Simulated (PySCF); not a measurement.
# C₃H₁₀O₄S, a cluster of ions: interaction energy, part 3 of 3

PySCF 2.14.0. Atoms count from 0, parts from 1. Earlier steps stand in the parts before.

## (11) Interaction energy: 5.58 Å

Job settings and geometry (Å):

```
{"job": {"kind": "inter", "xc": "wB97X-D3(BJ)", "basis": "def2-SVP"}, "charge": 0, "multiplicity": 1, "parts": [{"atoms": "0-12", "charge": 1, "multiplicity": 1}, {"atoms": "13-17", "charge": -1, "multiplicity": 1}]}
C      0.356821     1.008793     0.833665
O      0.460291    -0.389780     0.580321
C      1.433525    -0.753198    -0.398145
C     -0.810744    -1.006475     0.354697
H     -0.241861     1.103345     1.742091
H      1.359349     1.377165     1.044762
H     -0.093602     1.543106    -0.007690
H      2.372671    -0.280300    -0.117115
H      1.122902    -0.466244    -1.406279
H      1.559874    -1.833479    -0.292948
H     -1.278210    -0.635048    -0.561304
H     -1.410314    -0.803703     1.243567
H     -0.624525    -2.081499     0.325567
O      0.561216    -2.244681     5.397953
S      1.747925    -3.129584     5.268742
O      1.637142    -3.985334     4.067812
O      3.016082    -1.940277     4.726115
H      3.339329    -1.535858     5.530680
```

Level: wB97X-D3(BJ)/def2-SVP interaction energy, counterpoise and uncorrected, gas phase.

The log of the run:

```text
part 1, own basis, geometry of the cluster: E = -194.5754432739 (as before)

part 2, own basis, geometry of the cluster: E = -624.1732325849 (as before)

part 1, own basis, relaxed alone: E = -194.5758824482 (as before)

part 2, own basis, relaxed alone: E = -624.1790428346 (as before)

cluster
final grid: 143928 points
cycle   1  E = -818.8449328947  dE = -1.435e-03  |g| = 2.728e-02  |ddm| = 1.638e-01
cycle   2  E = -818.8449980905  dE = -6.520e-05  |g| = 2.356e-02  |ddm| = 4.625e-02
cycle   3  E = -818.8450975772  dE = -9.949e-05  |g| = 3.665e-03  |ddm| = 1.800e-02
cycle   4  E = -818.8451007218  dE = -3.145e-06  |g| = 6.291e-04  |ddm| = 6.508e-03
cycle   5  E = -818.8451010028  dE = -2.810e-07  |g| = 4.698e-04  |ddm| = 4.217e-03
cycle   6  E = -818.8451010528  dE = -5.004e-08  |g| = 8.028e-05  |ddm| = 7.834e-04
cycle   7  E = -818.8451010572  dE = -4.398e-09  |g| = 2.867e-05  |ddm| = 4.748e-04
cycle   8  E = -818.8451010576  dE = -4.352e-10  |g| = 1.623e-05  |ddm| = 1.387e-04
converged SCF energy = -818.8451010576

part 1 in the basis of the cluster
final grid: 143928 points
cycle   1  E = -194.5754437464  dE = -5.980e-07  |g| = 9.861e-05  |ddm| = 5.037e-03
cycle   2  E = -194.5754437506  dE = -4.137e-09  |g| = 9.161e-06  |ddm| = 3.012e-04
cycle   3  E = -194.5754437506  dE = -4.161e-11  |g| = 8.341e-07  |ddm| = 2.357e-05
converged SCF energy = -194.5754437506

part 2 in the basis of the cluster
final grid: 143928 points
cycle   1  E = -624.1732950280  dE = -6.246e-05  |g| = 1.620e-03  |ddm| = 6.907e-02
cycle   2  E = -624.1732983836  dE = -3.356e-06  |g| = 4.107e-04  |ddm| = 1.382e-02
cycle   3  E = -624.1732986609  dE = -2.774e-07  |g| = 1.346e-04  |ddm| = 4.211e-03
cycle   4  E = -624.1732986660  dE = -5.055e-09  |g| = 5.202e-05  |ddm| = 1.924e-04
cycle   5  E = -624.1732986673  dE = -1.266e-09  |g| = 1.166e-05  |ddm| = 1.244e-04
cycle   6  E = -624.1732986673  dE = -3.217e-11  |g| = 3.317e-06  |ddm| = 1.359e-05
converged SCF energy = -624.1732986673

Interaction energy (kcal/mol)
  counterpoise      -60.745
  uncorrected       -60.787
  dispersion part    -0.279
  deformation         3.956
  binding           -56.789

Decomposition of the uncorrected value (kcal/mol)
  electrostatic     -59.502
  Pauli               0.000
  orbital            -1.006
  dispersion         -0.279

Charge of each part in the cluster: 1.000 -1.000
```

It took 47 s on 1 thread of Arm Neoverse N1, shared host; peak memory 0.68 GiB.

Counterpoise interaction energy: -60.75 kcal/mol.

## (12) Counterpoise and decomposition: 8.37 Å

The job, as its differences from that of step 11:

```diff
@@ -14,6 +14,6 @@
 H     -0.624525    -2.081499     0.325567
-O      0.561216    -2.244681     5.397953
-S      1.747925    -3.129584     5.268742
-O      1.637142    -3.985334     4.067812
-O      3.016082    -1.940277     4.726115
-H      3.339329    -1.535858     5.530680
+O      1.205033    -3.614583     7.742163
+S      2.391743    -4.499486     7.612952
+O      2.280959    -5.355236     6.412022
+O      3.659899    -3.310179     7.070325
+H      3.983146    -2.905760     7.874890
```

Method: wB97X-D3(BJ)/def2-SVP interaction energy, counterpoise and uncorrected, gas phase.

The log of the run:

```text
part 1, own basis, geometry of the cluster: E = -194.5754432739 (as before)

part 2, own basis, geometry of the cluster: E = -624.1732325849 (as before)

part 1, own basis, relaxed alone: E = -194.5758824482 (as before)

part 2, own basis, relaxed alone: E = -624.1790428346 (as before)

cluster
final grid: 143928 points
cycle   1  E = -818.8135474620  dE = -3.059e-04  |g| = 1.317e-02  |ddm| = 6.471e-02
cycle   2  E = -818.8135605880  dE = -1.313e-05  |g| = 1.138e-02  |ddm| = 1.827e-02
cycle   3  E = -818.8135838161  dE = -2.323e-05  |g| = 1.768e-03  |ddm| = 8.613e-03
cycle   4  E = -818.8135844536  dE = -6.375e-07  |g| = 2.815e-04  |ddm| = 1.856e-03
cycle   5  E = -818.8135844901  dE = -3.649e-08  |g| = 2.175e-04  |ddm| = 9.865e-04
cycle   6  E = -818.8135844998  dE = -9.693e-09  |g| = 3.528e-05  |ddm| = 2.206e-04
cycle   7  E = -818.8135845004  dE = -5.568e-10  |g| = 1.271e-05  |ddm| = 7.693e-05
converged SCF energy = -818.8135845004

part 1 in the basis of the cluster
final grid: 143928 points
cycle   1  E = -194.5754432668  dE = -5.798e-12  |g| = 8.979e-07  |ddm| = 6.401e-06
converged SCF energy = -194.5754432668

part 2 in the basis of the cluster
final grid: 143928 points
cycle   1  E = -624.1732325491  dE = -8.640e-12  |g| = 5.436e-06  |ddm| = 3.023e-05
converged SCF energy = -624.1732325491

Interaction energy (kcal/mol)
  counterpoise      -40.758
  uncorrected       -40.758
  dispersion part    -0.027
  deformation         3.956
  binding           -36.802

Decomposition of the uncorrected value (kcal/mol)
  electrostatic     -40.516
  Pauli               0.000
  orbital            -0.215
  dispersion         -0.027

Charge of each part in the cluster: 1.000 -1.000
```

It took 31 s on 1 thread of Arm Neoverse N1, shared host; peak memory 0.68 GiB.

In short: -40.76 kcal/mol with counterpoise, basis-set superposition error 0.00.

## (13) Energy against distance

Energies in kcal/mol, with wall time:

```tsv
distance	counterpoise	BSSE	electrostatic	Pauli	orbital	dispersion	time
2.23 Å	-33.54	19.06	-199.1	199.5	-43.22	-9.79	84 s
2.37 Å	-67.62	17.36	-165.5	124.0	-34.57	-8.91	69 s
2.51 Å	-88.30	15.85	-142.6	75.63	-29.17	-8.02	71 s
2.65 Å	-99.84	14.55	-126.8	45.20	-25.60	-7.15	70 s
2.79 Å	-105.3	13.38	-115.8	26.43	-23.04	-6.31	73 s
2.93 Å	-107.0	12.29	-107.8	15.10	-21.03	-5.52	73 s
3.07 Å	-106.3	11.21	-101.8	8.39	-19.27	-4.78	68 s
3.49 Å	-97.97	7.79	-89.64	1.13	-14.24	-3.00	64 s
4.18 Å	-81.59	2.69	-76.65	-0.02	-6.30	-1.31	59 s
5.58 Å	-60.75	0.04	-59.50	0.00	-1.01	-0.28	47 s
8.37 Å	-40.76	0.00	-40.52	–	-0.22	-0.03	31 s
```

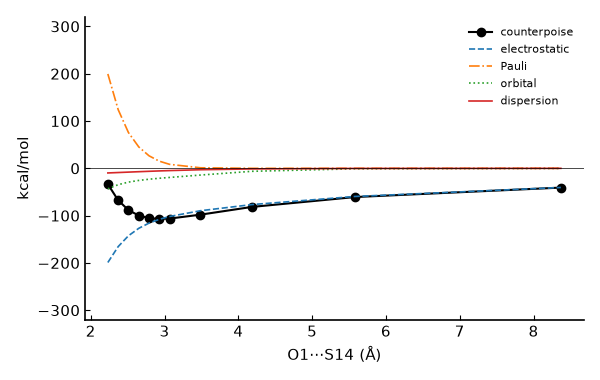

Interaction energy and its terms along the rigid scan.

## (14) Outcome

The summary covers parts 1 to 3.

```
                quantity                      value
lowest point of the scan  -107.0 kcal/mol at 2.93 Å
```

Along the rigid scan the energy is lowest at O1···S14 = 2.93 Å (-107.0 kcal/mol), and -40.76 remains at 8.37 Å.
